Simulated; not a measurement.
# NaNF6 (built on the sites of a database entry of NaSbF6): the cell at rest, part 2 of 2

Task: relax NaNF6 (built on the sites of a database entry of NaSbF6) tightly.

DFT PBEsol, scalar-relativistic, plane waves, PAW.

So far. Step 2 (Probe on a coarse mesh): The coarse mesh shows a gap of 0.74 eV and a pressure of -3.9 GPa.

The structure was built from a prototype and need not be the compound's stable phase.

**4. Relaxation (continued)**

The steps of the relaxation:

| step | energy less that of the first step (eV) | largest force component (eV/Å) | pressure (GPa) | volume (Å³) |
| --- | --- | --- | --- | --- |
| 1 | 0.0000 | 0.0004 | 0.39 | 115.20 |
| 2 | 0.0017 | 0.0057 | 0.22 | 115.77 |
| 3 | 0.0057 | 0.0037 | -0.01 | 116.74 |
| 4* | -0.0013 | 0.0031 | 0.12 | 116.74 |
| 5 | 0.0011 | 0.0005 | 0.03 | 117.27 |
| 6* | -0.0027 | 0.0003 | 0.05 | 117.27 |
| 7 | -0.0013 | 0.0002 | 0.00 | 117.58 |
| 8* | -0.0025 | 0.0003 | 0.01 | 117.58 |

Relaxation steps marked * repeat the geometry before them on a plane-wave basis chosen anew for their cell, so energy and pressure can jump there.

The run keeps the 48 symmetry operations that it works with, so distortions that break them were not tested.

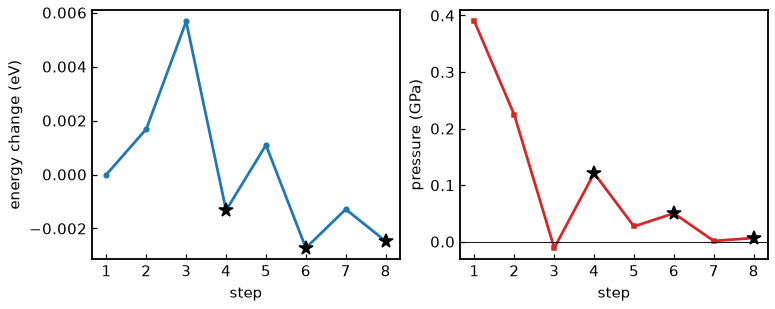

Energy and pressure along the relaxation. Stars mark steps on a basis chosen anew.

| conventional cell, symmetrised | before | after | change |
| --- | --- | --- | --- |
| a (Å) | 7.724 | 7.777 | +0.7 % |
| b (Å) | 7.724 | 7.777 | +0.7 % |
| c (Å) | 7.724 | 7.777 | +0.7 % |
| volume (Å³/atom) | 14.40 | 14.70 | +2.1 % |

This step gave:

```yaml
pressure: 0.006487 GPa
gap_on_the_k_mesh: 1.878 eV
volume_per_atom: 14.70 Å³
direct_gap_on_mesh: 1.878 eV
```

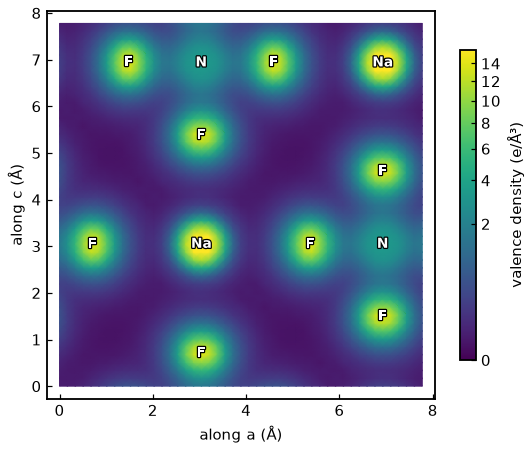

Valence density in the ac plane of the conventional cell at fractional y = 0.000, with atoms of Na and N and F within 0.2 Å of it. It is the smooth field of the valence electrons, not physical close to the nuclei. The map starts off the cell's origin, so that atoms lie inside it. The colour scale is stretched toward low values.

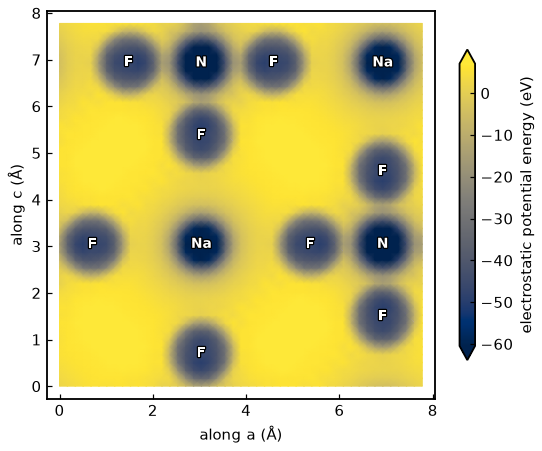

Electrostatic potential energy in the ac plane of the conventional cell at fractional y = 0.000, with atoms of Na and N and F within 0.2 Å of it. With pseudopotentials it is smooth inside the atoms' cores, unlike the true potential. The map starts off the cell's origin, so that atoms lie inside it.

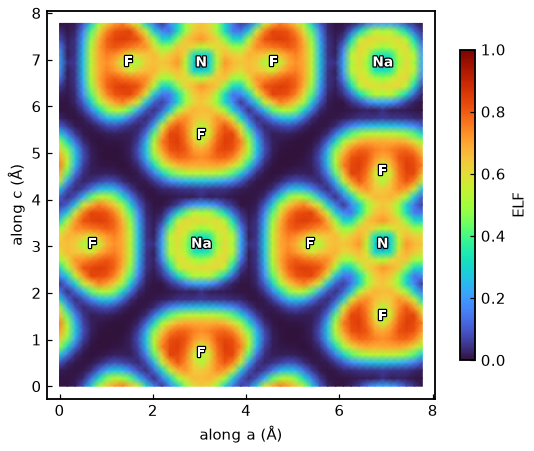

ELF in the ac plane of the conventional cell at fractional y = 0.000, with atoms of Na and N and F within 0.2 Å of it. It is the smooth field of the valence electrons, not physical close to the nuclei. The map starts off the cell's origin, so that atoms lie inside it.

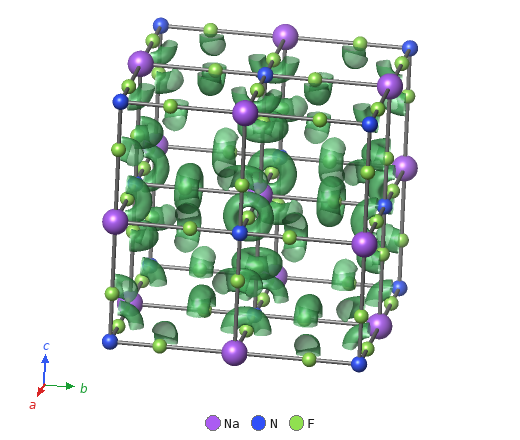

Surface of ELF = 0.78.

In this step the volume went from 14.40 to 14.70 Å³/atom.

**5. Tight relaxation**

Phonons need a cell at rest on their own settings, so the relaxation is repeated with tight tolerances on forces and stress on the k mesh and occupations of the first response run.

input.yaml reads:

```yaml
crystal:
  lattice:
    - [0.0, 3.8883187031, 3.8883187031]
    - [3.8883187031, 0.0, 3.8883187031]
    - [3.8883187031, 3.8883187031, 0.0]
  atoms:
    - { symbol: Na, position: [0.5, 0.5, 0.5] }
    - { symbol: "N", position: [0.0, 0.0, 0.0] }
    - { symbol: F, position: [0.8001369953, 0.1998630047, 0.1998630047] }
    - { symbol: F, position: [0.1998630047, 0.8001369953, 0.1998630047] }
    - { symbol: F, position: [0.1998630047, 0.8001369953, 0.8001369953] }
    - { symbol: F, position: [0.8001369953, 0.1998630047, 0.8001369953] }
    - { symbol: F, position: [0.1998630047, 0.1998630047, 0.8001369953] }
    - { symbol: F, position: [0.8001369953, 0.8001369953, 0.1998630047] }
kpoints:
  mp_grid: { grid: [6, 6, 6] }
hamiltonian:
  xc: pbesol
scf:
  occupations: { method: fixed }
output:
  forces: true
  stress: true
  eigenvalues: true
relax:
  adjacent_minimum: "off"
  f_tol: 0.001
  max_steps: 60
  cell: { stress_tol: 0.01 }
```

Run with:

```bash
$ dft run input.yaml --threads 8 --pin off --max-ram 14336MiB --backend cpu --events-out ev --progress --plain --runs-dir out
```

Numbers of over 12 decimals in the logs are rounded to 6 here.

Output:

```text
[...]
Crystal: 8 atoms, lattice volume = 117.575 Å³
Basis set: ecut = 420 eV, 2277 PW (Γ), exchange–correlation on 80×80×80 points (8 copies of the dense FFT grid, shifted against one another)
Bands: 36, of which v1, the nominal top of the filled ones, is band 28 counted from 1 (27 counted from 0)
Symmetry: 48 space group operations
[...]
k-points: 16 of 216
[...]
atoms:
    - { symbol: Na, position: [0.5, 0.5, 0.5] }
    - { symbol: N, position: [0.0, 0.0, 0.0] }
    - { symbol: F, position: [0.800137, 0.1998630047, 0.199863] }
    - { symbol: F, position: [0.1998630047, 0.800137, 0.199863] }
    - { symbol: F, position: [0.199863, 0.8001369953, 0.800137] }
    - { symbol: F, position: [0.8001369953, 0.199863, 0.800137] }
    - { symbol: F, position: [0.1998630047, 0.1998630047, 0.800137] }
    - { symbol: F, position: [0.8001369953, 0.8001369953, 0.199863] }
[key lines of the parts left out:]
SCF converged after 7 iterations
Free energy (F): -6645.595447 eV
Fermi energy:    -1.940786 eV
P = ⅓ Tr σ = 0.0065 GPa (0.065 kbar)
```

Wall time 1.4 s (8 threads of Arm Neoverse V2, shared host); peak memory 0.51 GiB; 9.4 s of CPU time.

Little changed from the start: no atom moved by 0.005 Å and no cell edge by 0.1 %.

The largest force component left is 0.34 meV/Å and the pressure is 0.006 GPa, within the tolerances set. The cell now holds 14.70 Å³/atom.

**6. Outcome**

```json
{
 "space group after relaxation (within 0.01 Å)": "Fm-3m",
 "lattice constant a": "7.777 Å",
 "lattice constant b": "7.777 Å",
 "lattice constant c": "7.777 Å",
 "volume per atom": "14.7 Å³",
 "gap on the k-mesh": "1.88 eV"
}
```

**Reading.** The largest force component left is 0.34 meV/Å and the pressure is 0.006 GPa, within the tolerances set. The cell now holds 14.70 Å³/atom. The relaxation keeps the symmetry of its start, so it says nothing on stability against lower symmetry. The starting cell was built on a prototype and not taken from a measurement, so the phase need not exist.

[Logs are printed without paths, hosts, clocks, repeated set-up lines and the standing remarks that a program may print on its own settings, such as how far it seeks lower states.]

[Hosts, paths, dates, database ids (printed as entryN), source tags and the programs' standing remarks are cut or masked in the printed files.]
